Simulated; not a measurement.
# Geometry relaxation of Mo

Mo (Im-3m, 1 atom in the cell), computed with DFT, LDA, PAW with the program's default frozen-core files, scalar-relativistic, no spin polarisation.

The structure was built on a prototype by a generator; it need not be a known phase. It belongs to a series of runs on one base structure; here: cell relaxed at zero pressure. Figures and captions count atoms from 1; the log counts them from 0 in places.

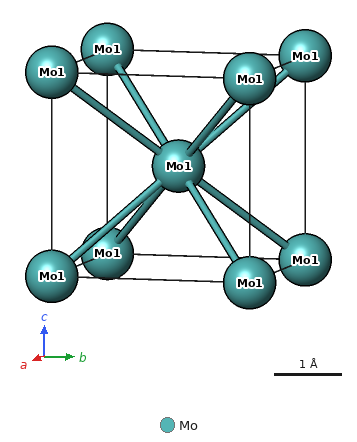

*The input geometry (ball-and-stick view of the cell 2 times as large as that of the calculation, set on its symmetry axes, seen slightly off an axis; atoms are numbered from 1 in the order of the input). An atom can appear more than once, as a periodic image.*

Near neighbours in the periodic cell (some may lie outside the picture): Mo has 8 Mo at 2.70 Å.

Input:
```yaml
crystal:
  lattice:
    - [-1.5565453357, 1.5565453357, 1.5565453357]
    - [1.5565453357, -1.5565453357, 1.5565453357]
    - [1.5565453357, 1.5565453357, -1.5565453357]
  atoms:
    - { symbol: Mo, position: [0.0, 0.0, 0.0] }
kpoints:
  mp_grid: { grid: [17, 17, 17] }
scf:
  occupations: { method: fermi_dirac, width: 0.05 }
hamiltonian:
  xc: lda
  pseudopotentials: { kind: paw }
output:
  forces: true
  stress: true
  write_density: true
  write_potential: true
  elf: true
  volumetric_format: npy
relax:
  f_tol: 0.005
  max_steps: 40
  cell: {}
```

Machine: 1 thread of Arm Neoverse V2, 112 GiB of memory available, shared host.

Launched with:
```bash
dft run input.yaml --threads 1 --pin off --max-ram 3584MiB --backend cpu --events-out ev --progress --plain --runs-dir out
```

Output:
```
Engine: dft, aarch64-unknown-linux-gnu
Pseudopotentials: kind: paw
Pseudopotential: Mo, paw, valence charge 14, recommended cutoff 420 eV (normal), Mo.paw
Functional definition: SPW92
  exchange = slater_x
  correlation = pw_c
Crystal: 1 atoms, lattice volume = 15.085 Å³
Basis set: ecut = 420 eV, 321 PW (Γ)
Bands: 11, of which v1, the nominal top of the filled ones, is band 7 counted from 1 (6 counted from 0)
Symmetry: 48 space group operations
Space group: Im-3m (ITA 229), of the structure as read, at distance tolerance 2.5e-5 Å
k-points: 165 of 4913
Non-local potential: Mo, projectors of the file, l = 0: 3, l = 1: 2, l = 2: 2, l = 3: 1
PAW form: soft (Blöchl's): semilocal exchange-correlation on the pseudo side does not see the compensation charge
PAW frozen core: Mo, regenerated for the run's functional, and the local potential with it (the file was generated under x = pbe(κ = 0.804, μ = 0.2195149727645171), c = pbe(β = 0.06672455060314922))
PAW one-centre angular grid: Mo, 590 points (default); XC on 64 Gauss nodes
Initial density: superposition of atomic densities (neutral atoms: chi_scale 0, normalization atom), corrected by the library's trained network
Initial wavefunctions: pseudopotential atomic-orbital guess
Functional: x = slater, c = lda
SCF iter   1: F=—  HF=-4842.864175 eV  |F-HF|=—  |Δ(HF+E_count)|=         —  Δρ=7.77e-3  dr2=2.25e-3  ethr=1.77e-3  ⟨swp⟩=5.0  Hψ=10772  notcnv=0
preconditioner: auto → none  [metal: Δε(μ)=0.069 eV  Ē_g=8.630 eV  σ=0.050 eV  W_gap=0.31  n_scr=0 (ndim 8)  ℏωp=23.4 eV  f_vac=0.000  D(μ)=0.43/eV (n_scr^D=0)]
SCF iter   2: F=—  HF=-4842.863664 eV  |F-HF|=—  |Δ(HF+E_count)|=   5.11e-4  Δρ=3.77e-3  dr2=4.62e-4  ethr=1.61e-5  ⟨swp⟩=1.9  Hψ=3463  notcnv=0
SCF iter   3: F=—  HF=-4842.863583 eV  |F-HF|=—  |Δ(HF+E_count)|=   8.10e-5  Δρ=5.78e-4  dr2=3.55e-5  ethr=3.30e-6  ⟨swp⟩=2.9  Hψ=2953  notcnv=0
SCF iter   4: F=—  HF=-4842.863569 eV  |F-HF|=—  |Δ(HF+E_count)|=   1.41e-5  Δρ=1.00e-4  dr2=5.66e-7  ethr=2.54e-7  ⟨swp⟩=2.4  Hψ=2747  notcnv=0
SCF iter   5: F=—  HF=-4842.863569 eV  |F-HF|=—  |Δ(HF+E_count)|=   3.60e-8  Δρ=4.85e-5  dr2=1.40e-7  ethr=4.04e-9  ⟨swp⟩=2.0  Hψ=2967  notcnv=0
SCF iter   6: F=-4842.863569 eV  HF=-4842.863569 eV  |F-HF|=9.06e-9  |Δ(HF+E_count)|=   6.06e-8  Δρ=1.47e-5  dr2=1.16e-8  ethr=7.14e-10  ⟨swp⟩=6.9  Hψ=8751  notcnv=0
SCF 1 converged in 6 iterations: F = -4842.863569 eV  dr2 = 1.16e-8
  greatest PAW one-centre occupation: 0.999 electrons in one spin orbital (limit 2), on the Mo atom at site 0 (counted from 0), in its partial waves of l = 0
relax step   1: F+E_penalty+E_count = -4842.86356868 eV  Δ(F+E_penalty+E_count) = +0.000e0 eV  max|allowed force component| = 0.000e0 eV/Å  Δτ_max = 0.0000 Å  P = -0.319 GPa  Ω = 15.085 Å³  (6 SCF iters, dr2 threshold 1.00e-7 eV, accepted)
Crystal: 1 atoms, lattice volume = 15.039 Å³
Initial density: handed on by an earlier stage of this run
Initial wavefunctions: those handed on with the density
iter 1 solved again at ethr=2.13e-8 eV; its pass at ethr=3.10e-3 eV (dr2=2.99e-6 eV) is discarded
SCF iter   1: F=—  HF=-4842.863535 eV  |F-HF|=—  |Δ(HF+E_count)|=         —  Δρ=1.97e-4  dr2=1.91e-6  ethr=2.13e-8  ⟨swp⟩=2.0  Hψ=12628  notcnv=0
preconditioner: auto → none  [metal: Δε(μ)=0.035 eV  Ē_g=8.654 eV  σ=0.050 eV  W_gap=0.17  n_scr=0 (ndim 8)  ℏωp=23.5 eV  f_vac=0.000  D(μ)=0.43/eV (n_scr^D=0)]
SCF iter   2: F=—  HF=-4842.863535 eV  |F-HF|=—  |Δ(HF+E_count)|=   2.48e-7  Δρ=9.24e-5  dr2=4.13e-7  ethr=1.36e-8  ⟨swp⟩=1.0  Hψ=1815  notcnv=0
SCF iter   3: F=-4842.863535 eV  HF=-4842.863535 eV  |F-HF|=4.89e-9  |Δ(HF+E_count)|=   1.26e-7  Δρ=7.94e-6  dr2=7.20e-9  ethr=7.14e-10  ⟨swp⟩=7.0  Hψ=8705  notcnv=0
SCF 2 converged in 3 iterations: F = -4842.863535 eV  dr2 = 7.20e-9
relax step   2: F+E_penalty+E_count = -4842.86353518 eV  Δ(F+E_penalty+E_count) = +3.350e-5 eV  max|allowed force component| = 0.000e0 eV/Å  Δτ_max = 0.0000 Å  P = +0.578 GPa  Ω = 15.039 Å³  energy of the carried Pulay correction = +3.567e-6 eV  (3 SCF iters, dr2 threshold 1.00e-7 eV, rejected (line search))
Crystal: 1 atoms, lattice volume = 15.069 Å³
iter 1 solved again at ethr=7.62e-9 eV; its pass at ethr=3.10e-3 eV (dr2=1.07e-6 eV) is discarded
SCF iter   1: F=—  HF=-4842.863586 eV  |F-HF|=—  |Δ(HF+E_count)|=         —  Δρ=1.19e-4  dr2=7.10e-7  ethr=7.62e-9  ⟨swp⟩=2.0  Hψ=12626  notcnv=0
preconditioner: auto → none  [metal: Δε(μ)=0.034 eV  Ē_g=8.637 eV  σ=0.050 eV  W_gap=0.17  n_scr=0 (ndim 8)  ℏωp=23.4 eV  f_vac=0.000  D(μ)=0.43/eV (n_scr^D=0)]
SCF iter   2: F=—  HF=-4842.863586 eV  |F-HF|=—  |Δ(HF+E_count)|=   1.14e-7  Δρ=5.74e-5  dr2=1.57e-7  ethr=5.07e-9  ⟨swp⟩=1.0  Hψ=1815  notcnv=0
SCF iter   3: F=—  HF=-4842.863586 eV  |F-HF|=—  |Δ(HF+E_count)|=   5.12e-8  Δρ=2.47e-6  dr2=4.64e-10  ethr=1.12e-9  ⟨swp⟩=1.0  Hψ=1815  notcnv=0
SCF iter   4: F=—  HF=-4842.863586 eV  |F-HF|=—  |Δ(HF+E_count)|=  8.28e-11  Δρ=9.89e-7  dr2=1.06e-10  ethr=3.31e-12  ⟨swp⟩=2.0  Hψ=2980  notcnv=0
SCF iter   5: F=-4842.863586 eV  HF=-4842.863586 eV  |F-HF|=9.09e-13  |Δ(HF+E_count)|=  3.00e-11  Δρ=1.58e-7  dr2=2.61e-12  ethr=1.00e-12  ⟨swp⟩=3.4  Hψ=7390  notcnv=0
SCF 3 converged in 5 iterations: F = -4842.863586 eV  dr2 = 2.61e-12
relax step   3: F+E_penalty+E_count = -4842.86358625 eV  Δ(F+E_penalty+E_count) = -1.757e-5 eV  max|allowed force component| = 0.000e0 eV/Å  Δτ_max = 0.0000 Å  P = -0.000 GPa  Ω = 15.069 Å³  energy of the carried Pulay correction = +1.270e-6 eV  (5 SCF iters, accepted)
Initial wavefunctions: pseudopotential atomic-orbital guess (no wavefunctions were taken with the density)
iter 1 solved again at ethr=4.13e-8 eV; its pass at ethr=3.10e-3 eV (dr2=5.78e-6 eV) is discarded
SCF iter   1: F=—  HF=-4842.863586 eV  |F-HF|=—  |Δ(HF+E_count)|=         —  Δρ=5.35e-7  dr2=8.30e-12  ethr=4.13e-8  ⟨swp⟩=3.2  Hψ=15949  notcnv=0
eigensolver tolerance schedule: the retry pair's looser diagonalisation over-reported the residual by 696441.40 of it (diagonalisation noise at an unbounded share of the residual, at the tolerance the schedule requests for it); recorded, not acted on — ethr = c·dr2/N_el stays at c = 1.0e-1
SCF iter   2: F=—  HF=-4842.863585 eV  |F-HF|=—  |Δ(HF+E_count)|=   5.08e-7  Δρ=3.54e-7  dr2=2.32e-12  ethr=1.00e-12  ⟨swp⟩=8.1  Hψ=10635  notcnv=0
SCF iter   3: F=-4842.863585 eV  HF=-4842.863585 eV  |F-HF|=9.09e-13  |Δ(HF+E_count)|=  9.09e-13  Δρ=2.00e-7  dr2=6.47e-13  ethr=1.00e-12  ⟨swp⟩=3.0  Hψ=6607  notcnv=0
SCF 4 converged in 3 iterations: F = -4842.863585 eV  dr2 = 6.47e-13
relax step   4: F+E_penalty+E_count = -4842.86358525 eV  Δ(F+E_penalty+E_count) = +9.935e-7 eV  max|allowed force component| = 0.000e0 eV/Å  Δτ_max = 0.0000 Å  P = -0.000 GPa  Ω = 15.069 Å³  stress off target by 2.81e-4 GPa  SCF on the basis re-selected at this cell (its energy is not comparable with the rows above)  (3 SCF iters)
```

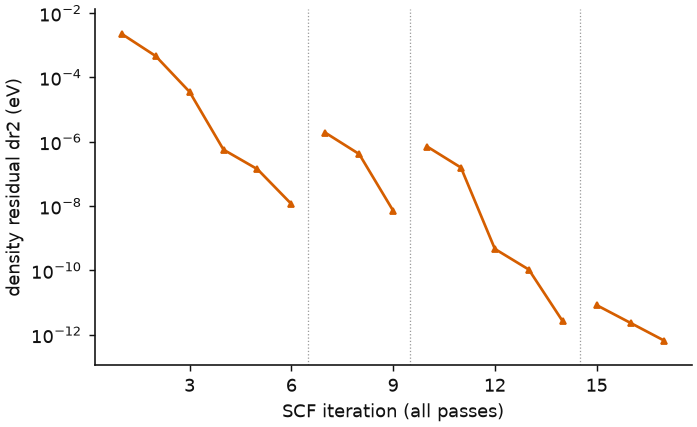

*Convergence of the self-consistent field: density residual dr2 against the SCF iteration. The dotted lines part the SCF passes of the relaxation: geometry steps, rejected trials and re-solves on a re-selected basis.*

The passes take 6, 3, 5 and 3 iterations.

```
basis re-selected at this cell: Δ(F+E_penalty+E_count) = +9.935e-7 eV, ΔP = -0.000 GPa vs the last step (what re-selecting the basis moved, of the pressure what is left beyond the Pulay correction that the steps carried, after the strain that the cell walked since its last selection, with what the two solves' SCF thresholds leave and, on support functions, any second-order correction that the steps lacked; it is no measure of the basis error at this ecutwfc). This SCF's stress stands 2.81e-4 GPa from its target on what of the cell is left free (relax.cell.stress_tol is 5.00e-2 GPa) and its largest allowed force component is 0.00e0 eV/Å (relax.f_tol is 5.00e-3 eV/Å): within both
SCF converged after 3 iterations
Free energy (F): -4842.863585 eV
Harris-Foulkes:  -4842.863585 eV  (|F-HF|=9.09e-13)
Internal energy: -4842.859646 eV  (E = F + TS)
E sigma→0 (E₀):  -4842.861615 eV
Entropy (-TS):   -0.003940 eV (-3.940 meV/atom)
Fermi energy:    21.796893 eV
--- Per-component energies (eV) ---
  E_band       = -45.950294
  E_kinetic    = 442.824152
  E_local      = -762.797611  (includes V_loc(G=0)·N_el)
  E_nonlocal   = 147.838293
  E_hartree    = 251.620336
  E_xc         = -183.038972
  E_vxc        = -229.468650  (∫ρ·V_xc dr)
  E_paw        = -3089.514815  (= ΣΔE_a)
  E_vpaw       = -147.587180  (= ΣTr[D̂ρ^β])
  E_aug_tail   = 0.000032  (compensation charges beyond the density's cutoff)
  E_ewald      = -1650.263877
  E_core_change = 0.472816  (= ΣΔE_core)
  E_smearing   = -0.003940  (= −TS)
  E_closure    = 0.000000  (closes the sum)
  Σ components = -4842.863585   (vs F -4842.863585, Δ=0.00e0)
--- Forces (eV/Å), atoms counted from 1 ---
  atom   1  Mo    -0.00000000     0.00000000     0.00000000
  max |Σ_I F_I| component: 4.27e-31 eV/Å
--- Stress (GPa, compression-positive) ---
       -0.000281       0.000000      -0.000000
        0.000000      -0.000281      -0.000000
        0.000000       0.000000      -0.000281
  P = ⅓ Tr σ = -0.0003 GPa (-0.003 kbar)
--- Band table (eV; the first three rows and the last of 165) ---
  k-point 0: bands = ["-39.4264", "-12.6455", "-12.6455", "-12.6455", "14.3693", "20.2840", "20.2840", "20.2840", "23.4214", "23.4214", "36.4982"]
  k-point 1: bands = ["-39.4162", "-12.7032", "-12.6631", "-12.6460", "14.5297", "20.1923", "20.2696", "20.4357", "23.2837", "23.4236", "36.6211"]
  k-point 2: bands = ["-39.3869", "-12.8664", "-12.7133", "-12.6474", "14.9828", "19.9403", "20.2042", "20.8841", "22.9948", "23.4370", "36.9119"]
  k-point 164: bands = ["-38.9055", "-13.7311", "-13.7205", "-13.7205", "16.0334", "16.0639", "25.6970", "25.6970", "25.8733", "30.8267", "31.3795"]
--- Relaxed structure (3 steps of the walk, 2 accepted, 1 SCFs on fresh bases) ---
  F+E_penalty+E_count = -4842.86358525 eV   max|allowed force component| = 0.000e0 eV/Å   (the final SCF, on the basis selected at the relaxed cell)
  cell:  # Å, volume = 15.0686 Å³
    - [-1.5559814027813927, 1.5559814027813927, 1.5559814027813927]
    - [1.5559814027813927, -1.5559814027813927, 1.5559814027813927]
    - [1.5559814027813927, 1.5559814027813927, -1.5559814027813927]
  atoms:
    - { symbol: Mo, position: [0.0, 0.0, 0.0] }
```

File rho_z.tsv:
```
# z_ang	rho[e/angstrom^3]
# format = dft-planar-average/11
# lattice	-1.555981403	1.555981403	1.555981403
# lattice	1.555981403	-1.555981403	1.555981403
# lattice	1.555981403	1.555981403	-1.555981403
# sites	1
# site	42	0.000000000	0.000000000	0.000000000
0.000000	1.649991e0
0.134752	1.614070e0
0.269504	1.505056e0
0.404256	1.326271e0
0.539008	1.098196e0
0.673760	8.589614e-1
0.808512	6.488744e-1
0.943264	4.938617e-1
1.078016	3.988423e-1
1.212767	3.522543e-1
1.347519	3.389073e-1
1.482271	3.522543e-1
1.617023	3.988423e-1
1.751775	4.938617e-1
1.886527	6.488744e-1
2.021279	8.589614e-1
2.156031	1.098196e0
2.290783	1.326271e0
2.425535	1.505056e0
2.560287	1.614070e0
```

File v_z.tsv:
```
# z_ang	v_es[eV]	v_tot[eV]
# format = dft-planar-average/11
# xc	lda
# density_cutoff_ev	1680
# datasets	Mo=:simpson_from_first_knot:soft:shift=-1654400
# lattice	-1.555981403	1.555981403	1.555981403
# lattice	1.555981403	-1.555981403	1.555981403
# lattice	1.555981403	1.555981403	-1.555981403
# sites	1
# site	42	0.000000000	0.000000000	0.000000000
0.000000	-2.534352e0	-1.843289e1
0.134752	-1.997600e0	-1.780021e1
0.269504	-4.391102e-1	-1.595056e1
0.404256	1.994429e0	-1.303428e1
0.539008	5.078146e0	-9.309473e0
0.673760	8.520244e0	-5.135867e0
0.808512	1.196932e1	-9.524897e-1
0.943264	1.504364e1	2.773931e0
1.078016	1.740136e1	5.634825e0
1.212767	1.883742e1	7.383511e0
1.347519	1.931156e1	7.962831e0
1.482271	1.883742e1	7.383511e0
1.617023	1.740136e1	5.634825e0
1.751775	1.504364e1	2.773931e0
1.886527	1.196932e1	-9.524897e-1
2.021279	8.520244e0	-5.135867e0
2.156031	5.078146e0	-9.309473e0
2.290783	1.994429e0	-1.303428e1
2.425535	-4.391102e-1	-1.595056e1
2.560287	-1.997600e0	-1.780021e1
```

Trajectory as extended XYZ (Å, eV, eV/Å), 4 frames, from step=1 to step=4:
```
1
Lattice="-1.5565 1.5565 1.5565 1.5565 -1.5565 1.5565 1.5565 1.5565 -1.5565" Properties=species:S:1:pos:R:3:forces:R:3 step=1 energy=-4842.86357 pressure_GPa=-0.32
Mo    0.0000    0.0000    0.0000    0.0000   0.0000   0.0000
1
Lattice="-1.5550 1.5550 1.5550 1.5550 -1.5550 1.5550 1.5550 1.5550 -1.5550" Properties=species:S:1:pos:R:3:forces:R:3 step=2 energy=-4842.86354 pressure_GPa=0.58 accepted=F
Mo    0.0000    0.0000    0.0000    0.0000   0.0000   0.0000
1
Lattice="-1.5560 1.5560 1.5560 1.5560 -1.5560 1.5560 1.5560 1.5560 -1.5560" Properties=species:S:1:pos:R:3:forces:R:3 step=3 energy=-4842.86359 pressure_GPa=-0.00
Mo    0.0000    0.0000    0.0000    0.0000   0.0000   0.0000
1
Lattice="-1.5560 1.5560 1.5560 1.5560 -1.5560 1.5560 1.5560 1.5560 -1.5560" Properties=species:S:1:pos:R:3:forces:R:3 step=4 energy=-4842.86359 pressure_GPa=-0.00
Mo    0.0000    0.0000    0.0000    0.0000   0.0000   0.0000
```

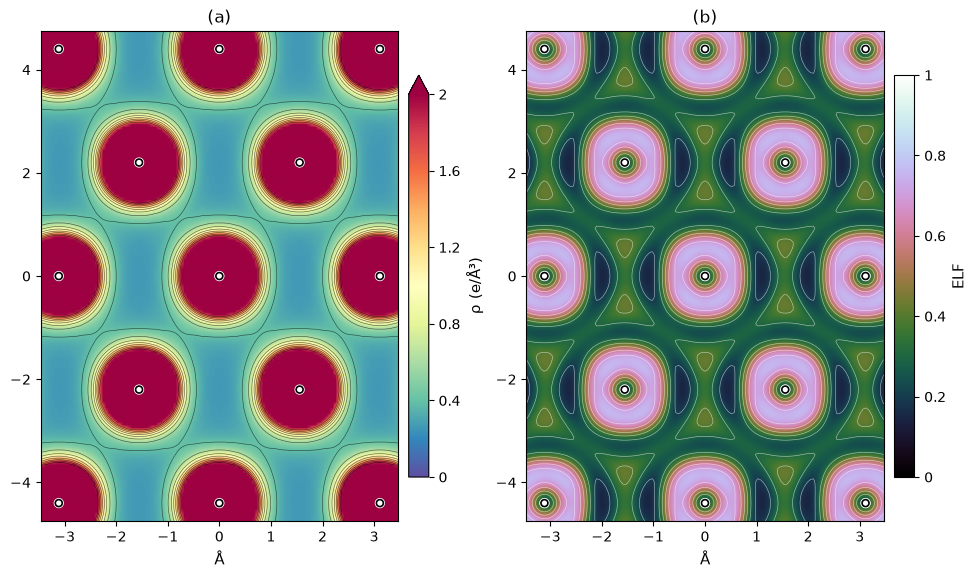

*(a) valence electron density; (b) electron localisation function on the (110) plane of the conventional cell. Circles mark the nuclei in the plane (Mo).*

The section cuts through Mo sites. Mo–Mo (2.70 Å): the density is about 0.4 e/Å³ at the midpoint; the ELF is about 0.30 at the midpoint (no shared electron pair). Away from the nuclei the density in this plane falls to 0.26 e/Å³ at its lowest. The strong features right at Mo lie inside the PAW spheres (semicore, d or f shells) and say nothing about bonding. Core electrons are frozen (PAW), so the fields are smoothed inside the atomic spheres.

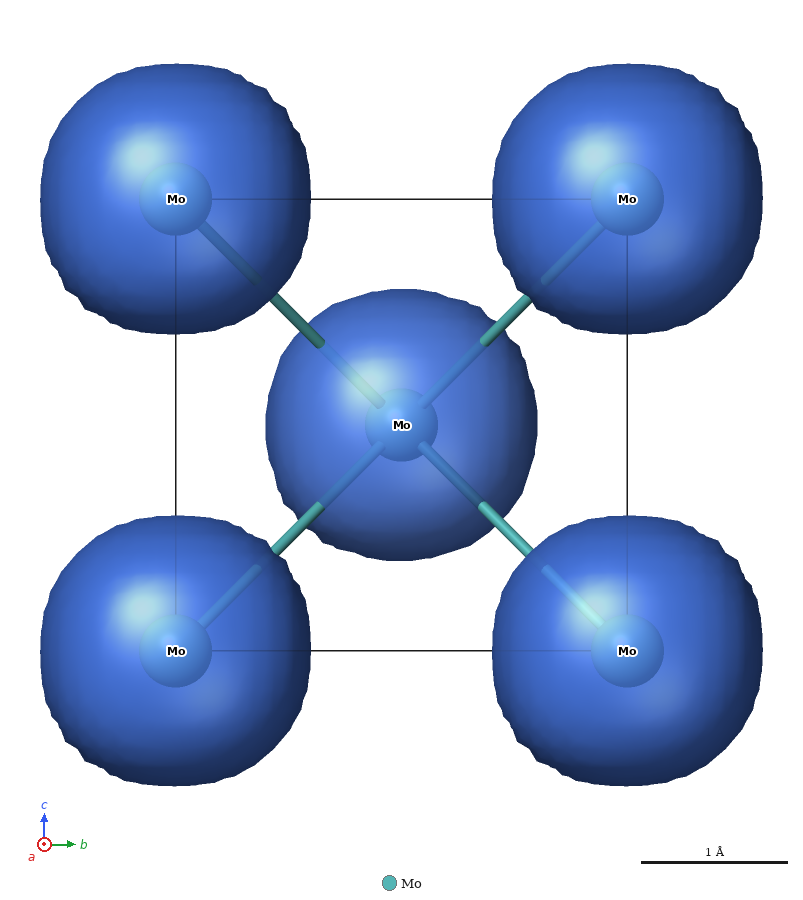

*Isosurface of the valence electron density at 0.8 e/Å³ (blue), seen along the a axis. Sticks mark near contacts. The outline is the cell set on symmetry axes.*

At this value the density breaks into separate islands; it holds about 70 % of the electrons treated as valence (semicore included). It is pinched off along the Mo–Mo (2.70 Å) contacts. On the grid the lowest density along these lines, outside the cores, is 0.4 e/Å³ (Mo–Mo, 2.70 Å).

Key numbers:

| quantity | value |
| --- | --- |
| outcome | converged |
| space group (tolerance 0.01 Å) | Im-3m (229) |
| electrons treated | 14 |
| free energy | −4842.8636 eV |
| Fermi energy | 21.797 eV |
| pressure | 0.00 GPa |
| final volume | 15.07 Å³ |
| largest force (length of the vector) at the end | under 0.001 eV/Å |
| final cell | a = 2.695 Å, b = 2.695 Å, c = 2.695 Å, α = 109.47°, β = 109.47°, γ = 109.47° |
| wall time | 5.2 s |
| peak memory | 0.3 GiB |
